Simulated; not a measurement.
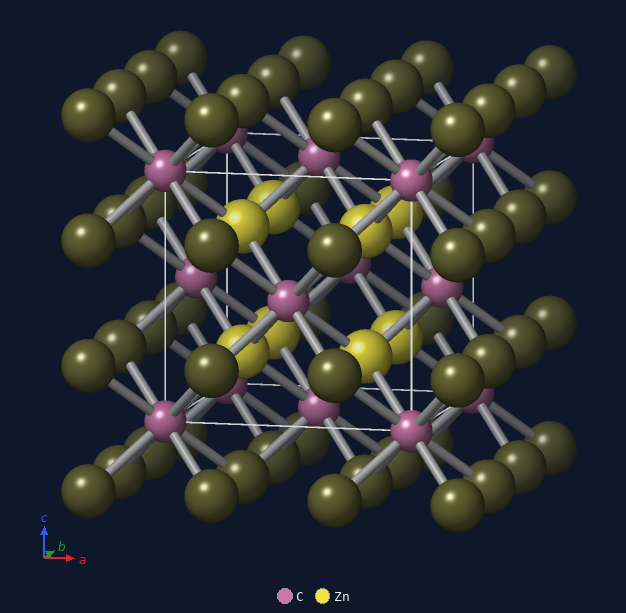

An orthographic ball-and-stick view of the structure, slightly off an axis. The lines enclose the conventional unit cell; boundary atoms appear with their images. Periodic images bonded to atoms of the box are shown as well, in fainter colours.

Zn2C, antifluorite, space group Fm-3m (No. 225), a = 5.001 Å, b = 5.001 Å, c = 5.001 Å, α = 90.00°, β = 90.00°, γ = 90.00°. The structure comes from a structure type filled with these elements by a generator (whether the compound takes this form wasn't checked). The cell was then strained or its atoms displaced on purpose. It was the input of a calculation with the program.

This one geometry was computed with an electronic-structure code (DFT, plane waves, PAW) at three levels of theory: HSE06, r2SCAN and PBE. It was relaxed with r2SCAN and then strained.

Question: Which level gives the highest pressure at this volume, and what does that say about its equilibrium volume?

Answer: Highest: PBE (21.1 GPa), which points to the largest equilibrium volume. Lowest, with the smallest volume: r2SCAN (16.5 GPa). Levels within 0.5 GPa of each other can't be told apart.

Question: How does the band gap change with the level of theory?

Answer: PBE: a gap of 0.25 eV, direct; r2SCAN: a gap of 0.46 eV, direct; HSE06: a gap of 1.20 eV, direct.

Question: Collect the results in a table.

Answer:
| level | cutoff (eV) | k-mesh of the run's cell | gap (eV) | pressure (GPa) |
| --- | --- | --- | --- | --- |
| HSE06 | 420 | 6×6×6 | 1.20 | 18.4 |
| r2SCAN | 500 | 8×8×8 | 0.46 | 16.5 |
| PBE | 420 | 8×8×8 | 0.25 | 21.1 |

Gaps are taken on the k-mesh, the band path or extra points of each run.

Wall time of the runs with 3 atoms in the input: PBE single point, 0.5 s; r2SCAN single point, 1.2 s; HSE06 single point, 28 s. They ran on 2 threads of Intel Xeon 6975P-C (Granite Rapids). Launch command: `dft run input.yaml --threads 2 --pin off --max-ram 2211MiB --backend cpu --events-out ev --progress --plain --runs-dir out`. This isn't a like-for-like benchmark. The hosts were shared, so the times are rough. The program was a development build.
